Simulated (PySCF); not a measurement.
# Two runs on C4H7B

System: C4H7B.
Method of the first run: TDDFT PBE0/def2-TZVP, vertical, gas phase, core orbitals frozen in the response (PySCF 2.14.0).

The geometry comes from this level: PBE0-D3(BJ)/def2-SVP. Text and figures count atoms from 1; the logs count them from 0 in places.

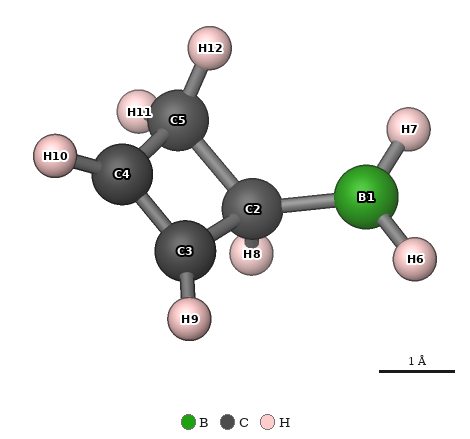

Fig. 1: The structure as given in the input (ball-and-stick view, seen at a tilt; atoms are numbered from 1 in the order of the input). Bond lengths as drawn: B–C 1.55 Å, B–H 1.21 Å, C–C 1.34 to 1.56 Å and C–H 1.09 to 1.12 Å.

**Input, the first run**
```
{"job": {"kind": "uv", "xc": "PBE0", "basis": "def2-TZVP"}, "charge": 0, "multiplicity": 1}
B      1.629732    -0.097461     0.494128
C      0.175267    -0.275178    -0.013823
C     -1.064698     0.042105     0.791455
C     -1.610158     0.798708    -0.172938
C     -0.471798     0.591244    -1.142777
H      1.913511    -0.347668     1.644290
H      2.516416     0.194116    -0.278135
H      0.237645    -1.356856    -0.302520
H     -1.371594    -0.237439     1.803212
H     -2.534891     1.377936    -0.241215
H     -0.720582     0.045914    -2.068339
H      0.098647     1.494897    -1.415111
```

The first line tells a small driver script what to run in PySCF; the rest is the geometry in Å.

Launched with:
```bash
OMP_NUM_THREADS=1 python <driver script> task.json out
```

Hardware: 1 CPU thread, shared host.

**Output (the first run)**
```
coarse grid: 9776 points
cycle   1  E = -181.2040366286  dE =  4.925e-01  |g| = 3.459e-01  |ddm| = 2.528e+00
cycle   2  E = -181.1940830620  dE =  9.954e-03  |g| = 4.072e-01  |ddm| = 8.153e-01
cycle   3  E = -181.2372732372  dE = -4.319e-02  |g| = 3.736e-02  |ddm| = 5.150e-01
cycle   4  E = -181.2375841237  dE = -3.109e-04  |g| = 1.273e-02  |ddm| = 4.762e-02
cycle   5  E = -181.2376275929  dE = -4.347e-05  |g| = 3.431e-03  |ddm| = 1.309e-02
cycle   6  E = -181.2376301093  dE = -2.516e-06  |g| = 1.224e-03  |ddm| = 3.344e-03
final grid: 93648 points
cycle   7  E = -181.2273849255  dE = -4.281e-05  |g| = 6.710e-03  |ddm| = 8.782e-02
cycle   8  E = -181.2273779558  dE =  6.970e-06  |g| = 8.486e-03  |ddm| = 1.547e-02
cycle   9  E = -181.2273963720  dE = -1.842e-05  |g| = 9.237e-04  |ddm| = 8.126e-03
cycle  10  E = -181.2273965387  dE = -1.667e-07  |g| = 4.637e-04  |ddm| = 1.022e-03
cycle  11  E = -181.2273965928  dE = -5.409e-08  |g| = 6.951e-05  |ddm| = 3.756e-04
cycle  12  E = -181.2273965940  dE = -1.188e-09  |g| = 1.696e-05  |ddm| = 6.957e-05
cycle  13  E = -181.2273965941  dE = -6.975e-11  |g| = 4.183e-06  |ddm| = 1.923e-05
converged SCF energy = -181.2273965941

Static polarisability (au): isotropic 59.165, principal 45.202 61.153 71.140

Singlet excitations
state   eV       nm        f      main configurations
  1   4.5248    274.0   0.00359   H->L 0.98
  2   5.6476    219.5   0.00033   H-1->L 0.92
  3   6.0200    206.0   0.00492   H-2->L 0.90
  4   6.8994    179.7   0.15572   H->L+1 0.87
  5   7.0059    177.0   0.00926   H-3->L 0.49, H-4->L 0.41
  6   7.2657    170.6   0.05230   H->L+2 0.44, H-4->L 0.27, H-3->L 0.21
  7   7.3293    169.2   0.07668   H->L+2 0.49, H-4->L 0.24, H-3->L 0.20
  8   7.4826    165.7   0.00923   H-1->L+1 0.68, H-2->L+1 0.18
  9   7.6621    161.8   0.00929   H-2->L+1 0.65, H-1->L+1 0.23
 10   8.0019    154.9   0.00454   H->L+3 0.93

Triplet excitations (Tamm-Dancoff, eV): 4.1748 4.2548 5.0411 5.6329
```

For the second run the input was changed thus:
```diff
-"basis": "def2-TZVP"
+"basis": "def2-TZVPD"
```

What does this change do to the results?

The total energy of the second run is 0.29 kcal/mol lower, which measures the change of settings and not a stability. The strongest computed line goes from 6.90 to 6.82 eV (the strongest in each run, whichever transition that is). The number of SCF iterations is the same. The basis functions go from 197 to 248.

**Output (the second run)**
```
coarse grid: 9776 points
cycle   1  E = -181.2045437592  dE =  4.923e-01  |g| = 3.459e-01  |ddm| = 4.113e+00
cycle   2  E = -181.1940293042  dE =  1.051e-02  |g| = 4.091e-01  |ddm| = 1.523e+00
cycle   3  E = -181.2377322488  dE = -4.370e-02  |g| = 3.772e-02  |ddm| = 9.776e-01
cycle   4  E = -181.2380509529  dE = -3.187e-04  |g| = 1.264e-02  |ddm| = 8.936e-02
cycle   5  E = -181.2380940999  dE = -4.315e-05  |g| = 3.426e-03  |ddm| = 2.588e-02
cycle   6  E = -181.2380965796  dE = -2.480e-06  |g| = 1.284e-03  |ddm| = 6.623e-03
final grid: 93648 points
cycle   7  E = -181.2278539064  dE = -4.520e-05  |g| = 6.750e-03  |ddm| = 2.611e-01
cycle   8  E = -181.2278464450  dE =  7.461e-06  |g| = 8.629e-03  |ddm| = 2.830e-02
cycle   9  E = -181.2278654730  dE = -1.903e-05  |g| = 9.705e-04  |ddm| = 1.485e-02
cycle  10  E = -181.2278656609  dE = -1.880e-07  |g| = 4.738e-04  |ddm| = 1.733e-03
cycle  11  E = -181.2278657174  dE = -5.649e-08  |g| = 6.919e-05  |ddm| = 5.650e-04
cycle  12  E = -181.2278657186  dE = -1.183e-09  |g| = 1.682e-05  |ddm| = 1.572e-04
cycle  13  E = -181.2278657187  dE = -7.083e-11  |g| = 4.166e-06  |ddm| = 3.493e-05
converged SCF energy = -181.2278657187

Static polarisability (au): isotropic 61.764, principal 48.500 63.354 73.438

Singlet excitations
state   eV       nm        f      main configurations
  1   4.5160    274.5   0.00348   H->L 0.98
  2   5.6405    219.8   0.00040   H-1->L 0.92
  3   6.0096    206.3   0.00364   H-2->L 0.89
  4   6.4447    192.4   0.03068   H->L+2 0.50, H->L+1 0.43
  5   6.8242    181.7   0.12744   H->L+1 0.48, H->L+2 0.29, H->L+3 0.11
  6   6.9669    178.0   0.03275   H->L+3 0.61, H->L+5 0.16, H->L+4 0.09
  7   6.9955    177.2   0.00737   H-3->L 0.49, H-4->L 0.39
  8   7.0916    174.8   0.01190   H->L+5 0.66, H->L+4 0.20, H->L+3 0.09
  9   7.2360    171.3   0.01572   H->L+4 0.43, H-4->L 0.13, H->L+5 0.12
 10   7.3003    169.8   0.11499   H-4->L 0.36, H-3->L 0.29, H->L+4 0.20

Triplet excitations (Tamm-Dancoff, eV): 4.1663 4.2477 5.0308 5.6209
```

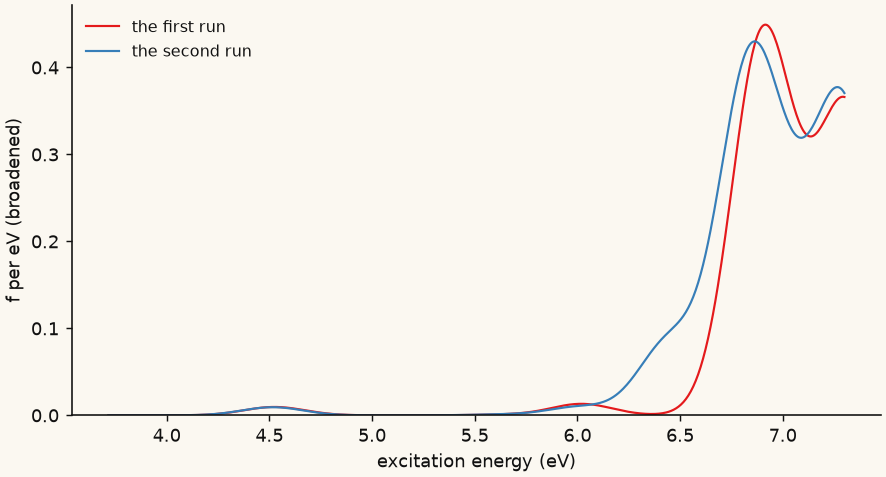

Fig. 2: Absorption of the two runs from their computed states, each broadened by a Gaussian of 0.35 eV full width; the range ends where the shorter list of states ends.

**The two runs side by side**

```csv
quantity,the first run,the second run
outcome,converged,converged
total energy (hartree),−181.227397,−181.227866
HOMO (eV),−7.08,−7.09
LUMO (eV),−1.30,−1.32
dipole moment (D),0.62,0.61
lowest excitation (eV),4.52,4.52
SCF iterations,13,13
strongest computed line (eV),6.90,6.82
basis functions,197,248
wall time (shared host),25 s,39 s
```

Hardware used for the timed runs behind this: one thread of Arm Neoverse V1. The machines were shared with other jobs.
